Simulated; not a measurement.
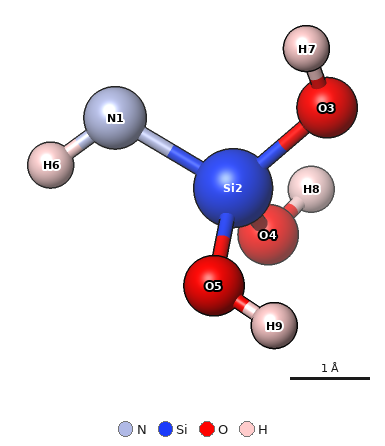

The structure (ball-and-stick view, seen at a tilt; atoms are numbered from 1 in the order of the input). Bond lengths as drawn: H–N 1.02 Å, H–O 0.96 Å, N–Si 1.74 Å and O–Si 1.63 to 1.64 Å.

## SiNH4O3: single-point calculation

- system: SiNH4O3, multiplicity 3, SMILES [NH][Si](O)(O)O
- method: UKS B97M-V/def2-TZVPP

The geometry comes from this level: PBE0-D4/def2-TZVP.

### Input file
```yaml
crystal:
  periodic: [false, false, false]
  atoms:
    - {symbol: N, position_ang: [-0.979146, -0.687346, -1.235970]}
    - {symbol: Si, position_ang: [-0.011934, 0.010377, 0.033120]}
    - {symbol: O, position_ang: [1.553751, 0.004907, -0.439738]}
    - {symbol: O, position_ang: [-0.084147, -0.865022, 1.408761]}
    - {symbol: O, position_ang: [-0.600041, 1.504168, 0.309030]}
    - {symbol: H, position_ang: [-1.983145, -0.586275, -1.077154]}
    - {symbol: H, position_ang: [1.718468, 0.041015, -1.383007]}
    - {symbol: H, position_ang: [0.566528, -1.562939, 1.500846]}
    - {symbol: H, position_ang: [-0.091837, 2.094816, 0.867113]}
basis:
  gaussian: {orbitals: def2-TZVPP}
magnetization: {spin_polarized: true, initial_magnetization: 2}
hamiltonian: {xc: {name: B97M-V}}
output: {forces: true}
```

Launched with:
```bash
dft run in.yaml --threads 4 --pin off --events-out ev --progress --plain --max-ram 10444MiB
```

### Log
```
Error: a molecule whose nuclei and cores have a total charge of 49 cannot have a net charge of 0 together with 2 unpaired electrons
```

### Outcome

| quantity | value |
| --- | --- |
| outcome | refused by the program |
| hardware | 4 threads of Arm Neoverse V2, 23 GiB of memory available, shared host |

### What went wrong

The input was spoiled on purpose: the charge and multiplicity don't fit the number of electrons. The program refused the input: “a molecule whose nuclei and cores have a total charge of 49 cannot have a net charge of 0 together with 2 unpaired electrons”

The run behind this (9 atoms in its input) lasted 0.05 s of wall time on 4 threads of Arm Neoverse V2. The machine was shared, so the time is rough. The program was a development build.
